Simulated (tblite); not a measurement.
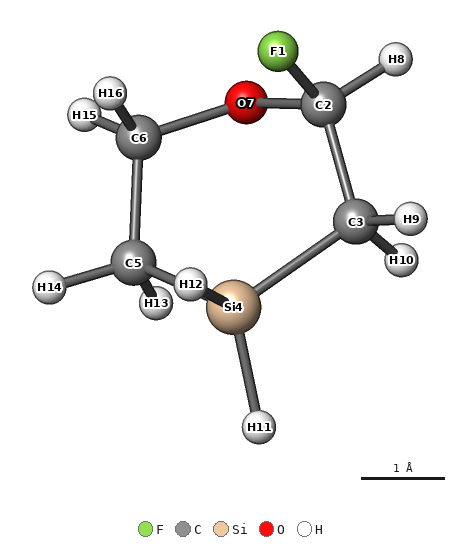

Fig. 1: The input geometry (ball-and-stick view, seen at a tilt; atoms are numbered from 1 in the order of the input). Bond lengths as drawn: C–C 1.53 Å, C–F 1.35 Å, C–H 1.08 to 1.10 Å, C–O 1.43 to 1.44 Å, C–Si 1.86 to 1.87 Å and H–Si 1.48 to 1.50 Å.

# Run report: C4H9FOSi, geometry relaxation

- system: C4H9FOSi
- method: GFN2-xTB geometry optimisation, gas phase (tblite 0.8.0)

It belongs to a series of runs on one base structure; here: constitutional isomer.

Input:
```
{"job": {"kind": "relax", "xc": "GFN2-xTB", "basis": "xTB"}, "charge": 0, "multiplicity": 1}
F     -0.769200     0.852000    -1.851800
C     -0.964900     1.155700    -0.548400
C     -1.523900    -0.055500     0.204700
Si    -0.286300    -1.439000     0.292000
C      1.320800    -0.523100     0.591800
C      1.379700     0.742500    -0.273000
O      0.280900     1.614400    -0.002800
H     -1.664100     1.987100    -0.484600
H     -2.440100    -0.406100    -0.290000
H     -1.788500     0.243000     1.230200
H     -0.592900    -2.380700     1.414800
H     -0.232300    -2.201100    -0.977100
H      1.356700    -0.238500     1.653000
H      2.185100    -1.167200     0.372500
H      2.291700     1.305100    -0.012100
H      1.439900     0.520400    -1.330400
```

The first line tells a small driver script what to run in tblite; the rest is the geometry in Å.

Machine: 1 CPU thread, shared host.

Launch command:
```bash
OMP_NUM_THREADS=1 python <driver script> task.json out
```

The program's output:
```
step      E/eV     max force
  0    -644.34951    1.826
  1    -644.44635    0.563
  2    -644.46915    0.323
  3    -644.48417    0.334
  4    -644.50060    0.378
  5    -644.50935    0.236
  6    -644.51471    0.190
  7    -644.51748    0.126
  8    -644.51920    0.101
  9    -644.52027    0.093
 10    -644.52119    0.070
 11    -644.52196    0.094
 12    -644.52254    0.076
 13    -644.52293    0.044
 14    -644.52320    0.043
 15    -644.52343    0.051
 16    -644.52364    0.045
 17    -644.52384    0.038
 18    -644.52401    0.032
 19    -644.52416    0.031
 20    -644.52428    0.030
 21    -644.52439    0.026
 22    -644.52450    0.030
 23    -644.52462    0.031
 24    -644.52471    0.024
 25    -644.52477    0.018
 26    -644.52482    0.017
 27    -644.52488    0.020
 28    -644.52496    0.026
 29    -644.52506    0.031
 30    -644.52518    0.033
 31    -644.52530    0.031
 32    -644.52543    0.033
 33    -644.52556    0.033
 34    -644.52567    0.025
 35    -644.52576    0.026
 36    -644.52584    0.026
 37    -644.52593    0.028
 38    -644.52602    0.032
 39    -644.52609    0.020
 40    -644.52613    0.015
 41    -644.52616    0.016
 42    -644.52619    0.016
 43    -644.52622    0.015
 44    -644.52625    0.013
 45    -644.52628    0.012
 46    -644.52630    0.016
 47    -644.52633    0.020
 48    -644.52636    0.015
 49    -644.52638    0.008
```

Trajectory as extended XYZ (Å, eV, eV/Å), 14 of the 50 frames kept, from step=0 to step=49:
```
16
Properties=species:S:1:pos:R:3:forces:R:3 step=0 energy=-644.34951
F    -0.7692    0.8520   -1.8518   -0.1830  -0.1190  -0.5810
C    -0.9649    1.1557   -0.5484    1.1380  -0.1250   1.4230
C    -1.5239   -0.0555    0.2047   -0.8360   0.3610   0.0290
Si   -0.2863   -1.4390    0.2920    0.2330  -1.4970  -0.0330
C     1.3208   -0.5231    0.5918    0.5020  -0.0800   0.0500
C     1.3797    0.7425   -0.2730    0.2010   0.1830   0.8930
O     0.2809    1.6144   -0.0028   -0.8310  -0.3920  -0.6800
H    -1.6641    1.9871   -0.4846    0.0180   0.3750  -0.0980
H    -2.4401   -0.4061   -0.2900    0.1440   0.3380   0.1100
H    -1.7885    0.2430    1.2302   -0.0030   0.1580  -0.4260
H    -0.5929   -2.3807    1.4148    0.0580   0.3540  -0.3570
H    -0.2323   -2.2011   -0.9771   -0.0300   0.1560   0.1750
H     1.3567   -0.2385    1.6530    0.2190   0.0370  -0.2990
H     2.1851   -1.1672    0.3725   -0.1590   0.3510   0.1400
H     2.2917    1.3051   -0.0121   -0.3640   0.1170  -0.0160
H     1.4399    0.5204   -1.3304   -0.1070  -0.2170  -0.3300
16
Properties=species:S:1:pos:R:3:forces:R:3 step=4 energy=-644.50060
F    -0.7953    0.8433   -1.8635   -0.1370  -0.0720   0.1280
C    -0.9382    1.1447   -0.5034   -0.1240  -0.0810  -0.3480
C    -1.5313   -0.0675    0.2095   -0.0230   0.0550  -0.0120
Si   -0.2776   -1.4938    0.2861    0.0040   0.2520  -0.0590
C     1.3272   -0.5319    0.5947    0.0500  -0.0210   0.0240
C     1.3782    0.7356   -0.2524   -0.0090   0.0240  -0.0340
O     0.2649    1.6011   -0.0293    0.1190   0.0140   0.0900
H    -1.6345    2.0005   -0.4876    0.1150  -0.0190   0.1120
H    -2.4483   -0.3703   -0.2943    0.0060   0.1400  -0.0320
H    -1.7984    0.2630    1.2120   -0.0300   0.0000   0.0210
H    -0.5926   -2.3689    1.4034   -0.0470  -0.1520   0.1470
H    -0.2336   -2.2018   -0.9829    0.0100  -0.1110  -0.1810
H     1.3808   -0.2351    1.6411    0.0620  -0.0090   0.0830
H     2.1980   -1.1448    0.3804    0.1450   0.0450  -0.0090
H     2.2626    1.3319   -0.0033   -0.1460   0.0580   0.0590
H     1.4304    0.5030   -1.3220    0.0060  -0.1250   0.0110
16
Properties=species:S:1:pos:R:3:forces:R:3 step=8 energy=-644.51920
F    -0.8196    0.8281   -1.8621   -0.0150  -0.0360  -0.0620
C    -0.9409    1.1381   -0.5147   -0.0150   0.0370   0.0620
C    -1.5348   -0.0633    0.2087   -0.0200   0.0020   0.0010
Si   -0.2764   -1.4913    0.2795    0.0020  -0.0130   0.0090
C     1.3374   -0.5349    0.6001    0.0160  -0.0090   0.0230
C     1.3758    0.7321   -0.2507    0.0140  -0.0290   0.0060
O     0.2654    1.5932   -0.0331   -0.0280  -0.0270  -0.0550
H    -1.6140    2.0055   -0.4749   -0.0650   0.0500   0.0120
H    -2.4540   -0.3425   -0.3015   -0.0300   0.0000  -0.0220
H    -1.8049    0.2700    1.2097    0.0100  -0.0130   0.0200
H    -0.5961   -2.3776    1.4084    0.0140   0.0370  -0.0930
H    -0.2327   -2.2114   -1.0005    0.0050   0.0520   0.0720
H     1.3968   -0.2368    1.6477    0.0100  -0.0360   0.0300
H     2.2212   -1.1312    0.3815    0.0290   0.0170  -0.0050
H     2.2395    1.3496    0.0071    0.0270   0.0030  -0.0080
H     1.4298    0.4813   -1.3165    0.0470  -0.0340   0.0090
16
Properties=species:S:1:pos:R:3:forces:R:3 step=11 energy=-644.52196
F    -0.8270    0.8211   -1.8665   -0.0470   0.0440   0.0680
C    -0.9451    1.1409   -0.5149   -0.0280  -0.0290  -0.0310
C    -1.5391   -0.0600    0.2081    0.0050  -0.0380   0.0100
Si   -0.2760   -1.4869    0.2793    0.0210   0.0500  -0.0020
C     1.3424   -0.5360    0.6043   -0.0180  -0.0080   0.0020
C     1.3774    0.7288   -0.2500   -0.0010  -0.0020   0.0070
O     0.2632    1.5893   -0.0396    0.0350   0.0350  -0.0320
H    -1.6188    2.0114   -0.4703    0.0120  -0.0230  -0.0410
H    -2.4580   -0.3378   -0.3051   -0.0080  -0.0050   0.0180
H    -1.8048    0.2682    1.2126   -0.0110  -0.0030  -0.0090
H    -0.5956   -2.3769    1.3993   -0.0070  -0.0020  -0.0200
H    -0.2316   -2.2072   -0.9962    0.0100   0.0280   0.0050
H     1.4007   -0.2425    1.6540    0.0180  -0.0210  -0.0040
H     2.2295   -1.1271    0.3809   -0.0110   0.0030   0.0140
H     2.2384    1.3518    0.0077   -0.0010  -0.0120  -0.0160
H     1.4369    0.4719   -1.3149    0.0300  -0.0180   0.0320
16
Properties=species:S:1:pos:R:3:forces:R:3 step=15 energy=-644.52343
F    -0.8389    0.8224   -1.8641   -0.0120  -0.0100  -0.0490
C    -0.9486    1.1400   -0.5156    0.0150   0.0130   0.0120
C    -1.5413   -0.0606    0.2092    0.0040   0.0160   0.0080
Si   -0.2737   -1.4804    0.2792   -0.0100  -0.0310   0.0010
C     1.3443   -0.5358    0.6075    0.0010   0.0120   0.0100
C     1.3781    0.7275   -0.2486    0.0080   0.0050  -0.0040
O     0.2643    1.5908   -0.0485   -0.0090  -0.0060  -0.0030
H    -1.6199    2.0113   -0.4732   -0.0080   0.0050   0.0070
H    -2.4612   -0.3369   -0.3036    0.0080  -0.0170   0.0180
H    -1.8070    0.2669    1.2132   -0.0120   0.0070   0.0110
H    -0.5967   -2.3771    1.3915   -0.0080  -0.0090   0.0040
H    -0.2289   -2.2002   -0.9949    0.0140   0.0200  -0.0270
H     1.4059   -0.2484    1.6578    0.0070   0.0120   0.0140
H     2.2320   -1.1251    0.3826   -0.0150  -0.0130   0.0000
H     2.2383    1.3515    0.0064    0.0130   0.0070   0.0060
H     1.4455    0.4630   -1.3103    0.0020  -0.0110  -0.0080
16
Properties=species:S:1:pos:R:3:forces:R:3 step=19 energy=-644.52416
F    -0.8489    0.8225   -1.8691    0.0100  -0.0080   0.0280
C    -0.9492    1.1407   -0.5170   -0.0180  -0.0110  -0.0180
C    -1.5408   -0.0589    0.2119    0.0040  -0.0110   0.0010
Si   -0.2737   -1.4805    0.2794    0.0050   0.0130   0.0040
C     1.3444   -0.5339    0.6115   -0.0090  -0.0130   0.0040
C     1.3802    0.7274   -0.2484   -0.0030  -0.0150   0.0010
O     0.2650    1.5913   -0.0552    0.0060  -0.0060  -0.0170
H    -1.6213    2.0115   -0.4739    0.0050   0.0070   0.0140
H    -2.4606   -0.3405   -0.2981    0.0060  -0.0010  -0.0030
H    -1.8107    0.2681    1.2155    0.0190   0.0130  -0.0050
H    -0.5995   -2.3805    1.3886   -0.0030  -0.0090  -0.0060
H    -0.2235   -2.1907   -1.0013    0.0100   0.0220  -0.0010
H     1.4104   -0.2485    1.6626   -0.0070   0.0170  -0.0080
H     2.2290   -1.1272    0.3840   -0.0060  -0.0030   0.0040
H     2.2406    1.3524    0.0066   -0.0130  -0.0030  -0.0010
H     1.4510    0.4557   -1.3086   -0.0060   0.0080   0.0030
16
Properties=species:S:1:pos:R:3:forces:R:3 step=23 energy=-644.52462
F    -0.8533    0.8196   -1.8688   -0.0060  -0.0100  -0.0170
C    -0.9513    1.1395   -0.5190    0.0210   0.0040   0.0230
C    -1.5400   -0.0590    0.2138   -0.0060   0.0090  -0.0010
Si   -0.2734   -1.4796    0.2807   -0.0050  -0.0040   0.0020
C     1.3433   -0.5345    0.6147    0.0080   0.0140  -0.0060
C     1.3803    0.7244   -0.2486   -0.0100   0.0090  -0.0110
O     0.2654    1.5902   -0.0622   -0.0070   0.0040   0.0230
H    -1.6208    2.0127   -0.4710    0.0060  -0.0160  -0.0080
H    -2.4592   -0.3435   -0.2951   -0.0090   0.0030   0.0000
H    -1.8082    0.2723    1.2162    0.0110   0.0020   0.0040
H    -0.6021   -2.3849    1.3849   -0.0010  -0.0060  -0.0130
H    -0.2174   -2.1786   -1.0060    0.0040   0.0100   0.0020
H     1.4113   -0.2442    1.6640   -0.0090   0.0020   0.0000
H     2.2259   -1.1299    0.3863    0.0070  -0.0010   0.0130
H     2.2388    1.3519    0.0067   -0.0060  -0.0110   0.0000
H     1.4532    0.4524   -1.3080    0.0020  -0.0120  -0.0120
16
Properties=species:S:1:pos:R:3:forces:R:3 step=26 energy=-644.52482
F    -0.8558    0.8172   -1.8692    0.0050   0.0010   0.0030
C    -0.9508    1.1388   -0.5185   -0.0070  -0.0040  -0.0110
C    -1.5401   -0.0584    0.2147    0.0020  -0.0060   0.0080
Si   -0.2736   -1.4787    0.2815    0.0020  -0.0020  -0.0050
C     1.3432   -0.5336    0.6155   -0.0060  -0.0050   0.0020
C     1.3793    0.7237   -0.2499    0.0110  -0.0040   0.0000
O     0.2653    1.5900   -0.0632    0.0060  -0.0080   0.0060
H    -1.6200    2.0115   -0.4705   -0.0080   0.0020  -0.0110
H    -2.4595   -0.3444   -0.2935   -0.0050   0.0140   0.0090
H    -1.8055    0.2746    1.2171   -0.0030  -0.0020   0.0090
H    -0.6035   -2.3881    1.3815    0.0000  -0.0060  -0.0090
H    -0.2138   -2.1713   -1.0080    0.0010   0.0010  -0.0040
H     1.4103   -0.2416    1.6644   -0.0070   0.0040  -0.0020
H     2.2253   -1.1310    0.3891    0.0040   0.0120   0.0110
H     2.2373    1.3504    0.0066    0.0140   0.0050  -0.0050
H     1.4542    0.4497   -1.3090   -0.0100  -0.0010  -0.0020
16
Properties=species:S:1:pos:R:3:forces:R:3 step=30 energy=-644.52518
F    -0.8576    0.8128   -1.8692    0.0160  -0.0060   0.0110
C    -0.9509    1.1366   -0.5192    0.0000   0.0030   0.0100
C    -1.5402   -0.0582    0.2187   -0.0030   0.0120  -0.0030
Si   -0.2734   -1.4782    0.2809    0.0000   0.0030  -0.0100
C     1.3421   -0.5329    0.6176    0.0120   0.0040   0.0090
C     1.3807    0.7214   -0.2522   -0.0120   0.0010   0.0100
O     0.2661    1.5870   -0.0631   -0.0060   0.0120  -0.0300
H    -1.6208    2.0093   -0.4741    0.0070   0.0030   0.0010
H    -2.4623   -0.3404   -0.2867   -0.0040  -0.0010   0.0150
H    -1.8011    0.2777    1.2218    0.0010  -0.0080  -0.0040
H    -0.6060   -2.3965    1.3719    0.0010  -0.0070   0.0000
H    -0.2071   -2.1586   -1.0137   -0.0040  -0.0150  -0.0200
H     1.4051   -0.2352    1.6648   -0.0110   0.0050   0.0110
H     2.2264   -1.1291    0.3990    0.0090  -0.0050   0.0010
H     2.2394    1.3486    0.0035   -0.0050  -0.0100  -0.0220
H     1.4520    0.4447   -1.3114   -0.0010   0.0090   0.0180
16
Properties=species:S:1:pos:R:3:forces:R:3 step=34 energy=-644.52567
F    -0.8564    0.8048   -1.8671   -0.0050  -0.0150  -0.0080
C    -0.9510    1.1349   -0.5189    0.0070   0.0080  -0.0070
C    -1.5403   -0.0564    0.2239    0.0100  -0.0080   0.0010
Si   -0.2729   -1.4777    0.2769    0.0040  -0.0090  -0.0100
C     1.3418   -0.5316    0.6227   -0.0190   0.0040   0.0020
C     1.3800    0.7186   -0.2532   -0.0030   0.0060  -0.0060
O     0.2669    1.5871   -0.0683    0.0080   0.0170   0.0160
H    -1.6204    2.0079   -0.4787    0.0040   0.0100   0.0050
H    -2.4674   -0.3353   -0.2739    0.0040  -0.0110   0.0010
H    -1.7949    0.2799    1.2282    0.0120   0.0000   0.0060
H    -0.6084   -2.4085    1.3579    0.0080   0.0120  -0.0150
H    -0.2000   -2.1457   -1.0254   -0.0100  -0.0040   0.0040
H     1.3956   -0.2259    1.6684   -0.0030  -0.0080   0.0070
H     2.2298   -1.1267    0.4129   -0.0160   0.0100   0.0060
H     2.2414    1.3446   -0.0059   -0.0040   0.0070   0.0040
H     1.4486    0.4391   -1.3110    0.0010  -0.0190  -0.0080
16
Properties=species:S:1:pos:R:3:forces:R:3 step=38 energy=-644.52602
F    -0.8559    0.7964   -1.8660   -0.0050   0.0140   0.0090
C    -0.9498    1.1350   -0.5192   -0.0080  -0.0090   0.0050
C    -1.5380   -0.0556    0.2275    0.0010   0.0110   0.0000
Si   -0.2719   -1.4783    0.2716   -0.0040   0.0130  -0.0010
C     1.3380   -0.5287    0.6268    0.0050   0.0070  -0.0020
C     1.3788    0.7180   -0.2546    0.0070  -0.0030   0.0050
O     0.2683    1.5898   -0.0705   -0.0070  -0.0220  -0.0220
H    -1.6188    2.0087   -0.4810    0.0020  -0.0060  -0.0070
H    -2.4690   -0.3344   -0.2641    0.0170   0.0030  -0.0010
H    -1.7865    0.2809    1.2335    0.0170  -0.0020  -0.0010
H    -0.6081   -2.4150    1.3453    0.0030  -0.0060   0.0050
H    -0.1978   -2.1386   -1.0337   -0.0070  -0.0070  -0.0070
H     1.3871   -0.2211    1.6723   -0.0130   0.0000  -0.0040
H     2.2279   -1.1228    0.4240   -0.0040   0.0030  -0.0020
H     2.2421    1.3432   -0.0120    0.0030   0.0050   0.0070
H     1.4459    0.4314   -1.3113   -0.0060   0.0000   0.0120
16
Properties=species:S:1:pos:R:3:forces:R:3 step=41 energy=-644.52616
F    -0.8568    0.7940   -1.8652   -0.0090   0.0040  -0.0130
C    -0.9500    1.1343   -0.5192    0.0040   0.0030  -0.0030
C    -1.5367   -0.0547    0.2293    0.0020  -0.0030   0.0020
Si   -0.2718   -1.4776    0.2691    0.0010  -0.0090   0.0010
C     1.3365   -0.5271    0.6284    0.0030  -0.0070   0.0010
C     1.3791    0.7175   -0.2547   -0.0020   0.0010   0.0020
O     0.2686    1.5893   -0.0732    0.0020   0.0110   0.0000
H    -1.6180    2.0086   -0.4827   -0.0050  -0.0030  -0.0010
H    -2.4681   -0.3336   -0.2601   -0.0030   0.0020  -0.0020
H    -1.7811    0.2813    1.2361    0.0080   0.0030   0.0070
H    -0.6076   -2.4182    1.3401    0.0030   0.0000   0.0010
H    -0.1975   -2.1359   -1.0377   -0.0060   0.0000   0.0020
H     1.3822   -0.2191    1.6738   -0.0110   0.0050   0.0010
H     2.2268   -1.1208    0.4285    0.0090  -0.0070  -0.0020
H     2.2424    1.3434   -0.0136   -0.0030  -0.0010   0.0040
H     1.4444    0.4276   -1.3104    0.0070   0.0020   0.0010
16
Properties=species:S:1:pos:R:3:forces:R:3 step=45 energy=-644.52628
F    -0.8594    0.7938   -1.8668    0.0010   0.0010   0.0040
C    -0.9496    1.1344   -0.5201   -0.0040   0.0000  -0.0030
C    -1.5349   -0.0544    0.2306    0.0040   0.0000  -0.0060
Si   -0.2713   -1.4787    0.2674    0.0010  -0.0010   0.0000
C     1.3358   -0.5271    0.6295   -0.0040   0.0020  -0.0030
C     1.3790    0.7173   -0.2543    0.0010  -0.0010  -0.0030
O     0.2690    1.5906   -0.0758   -0.0010  -0.0050  -0.0040
H    -1.6186    2.0078   -0.4840   -0.0040   0.0010   0.0050
H    -2.4675   -0.3325   -0.2574   -0.0020   0.0040   0.0110
H    -1.7748    0.2819    1.2389    0.0010   0.0000  -0.0100
H    -0.6062   -2.4206    1.3371    0.0010  -0.0030   0.0040
H    -0.1994   -2.1350   -1.0403   -0.0020  -0.0020  -0.0010
H     1.3757   -0.2172    1.6748    0.0030  -0.0050  -0.0040
H     2.2274   -1.1204    0.4317   -0.0020   0.0070   0.0100
H     2.2421    1.3435   -0.0133    0.0000  -0.0040   0.0050
H     1.4450    0.4256   -1.3093    0.0090   0.0050  -0.0050
16
Properties=species:S:1:pos:R:3:forces:R:3 step=49 energy=-644.52638
F    -0.8620    0.7934   -1.8681    0.0020   0.0020  -0.0020
C    -0.9500    1.1345   -0.5217    0.0010  -0.0040   0.0050
C    -1.5325   -0.0543    0.2309   -0.0080   0.0000   0.0020
Si   -0.2709   -1.4804    0.2657   -0.0060   0.0020  -0.0030
C     1.3341   -0.5269    0.6299    0.0010   0.0030   0.0000
C     1.3790    0.7167   -0.2550    0.0020   0.0020  -0.0010
O     0.2692    1.5910   -0.0793   -0.0010  -0.0020  -0.0060
H    -1.6202    2.0072   -0.4839    0.0060  -0.0030   0.0020
H    -2.4682   -0.3303   -0.2516   -0.0060  -0.0050   0.0000
H    -1.7681    0.2829    1.2395    0.0020   0.0030   0.0050
H    -0.6046   -2.4242    1.3347    0.0010   0.0020  -0.0010
H    -0.2012   -2.1338   -1.0434    0.0010  -0.0050  -0.0020
H     1.3700   -0.2160    1.6749    0.0000   0.0020   0.0020
H     2.2278   -1.1183    0.4377    0.0010   0.0000  -0.0010
H     2.2417    1.3425   -0.0118    0.0020   0.0000   0.0040
H     1.4482    0.4250   -1.3099    0.0030   0.0030  -0.0020
```

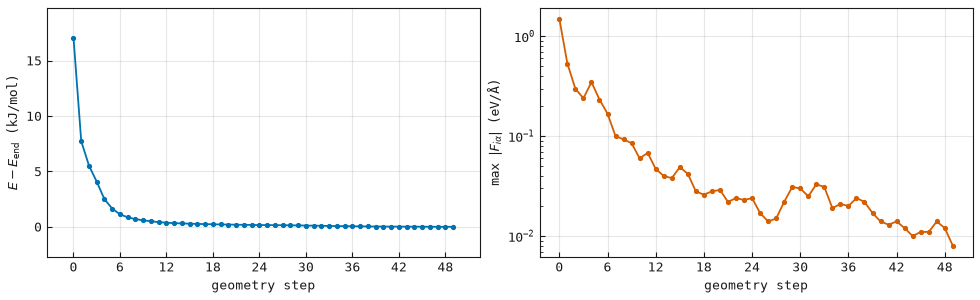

Fig. 2: Progress of the relaxation, step by step (steps are counted from 0).

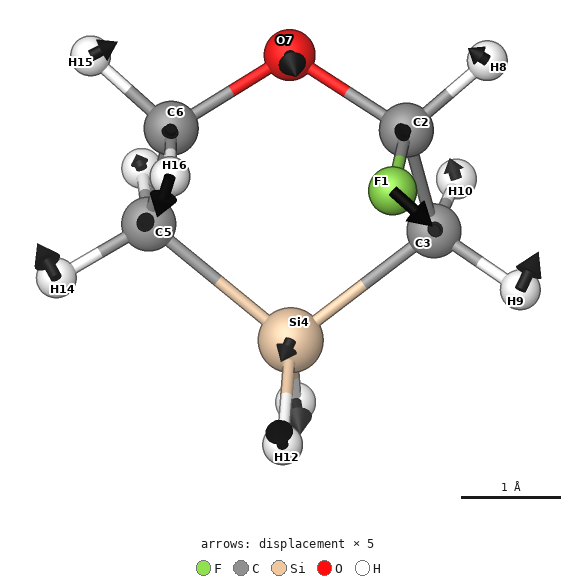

Fig. 3: The starting structure with the displacements as black arrows, magnified 5 times (ball-and-stick view, seen at a tilt). The two geometries are laid on each other by the best rigid fit. The largest move after the best rigid fit is that of F1, 0.11 Å. By element the largest moves are F 0.11 Å, H 0.10 Å, O 0.08 Å, Si 0.05 Å, C 0.04 Å. Among the contacts that change: C2–O7 1.435 → 1.375 Å, C3–Si4 1.858 → 1.904 Å, F1–C2 1.353 → 1.392 Å, Si4–H11 1.497 → 1.465 Å. Among the angles that change: C3–C2–O7 112.5° → 116.1°, F1–C2–H8 108.7° → 105.4°, H11–Si4–H12 109.0° → 112.1°. Over 49 geometry steps the energy falls by 17.1 kJ/mol. Largest force component: 1.5 eV/Å at the start, 0.008 eV/Å at the end. (Atoms are counted from 1 in the order of the input.)

Results in brief:

```json
{"quantity": "outcome", "value": "converged"}
{"quantity": "total energy", "value": "−644.5264 eV"}
{"quantity": "wall time", "value": "0.51 s"}
{"quantity": "peak memory", "value": "0.18 GiB"}
```

Hardware: one thread of Arm Neoverse N1. The machine was shared with other jobs.
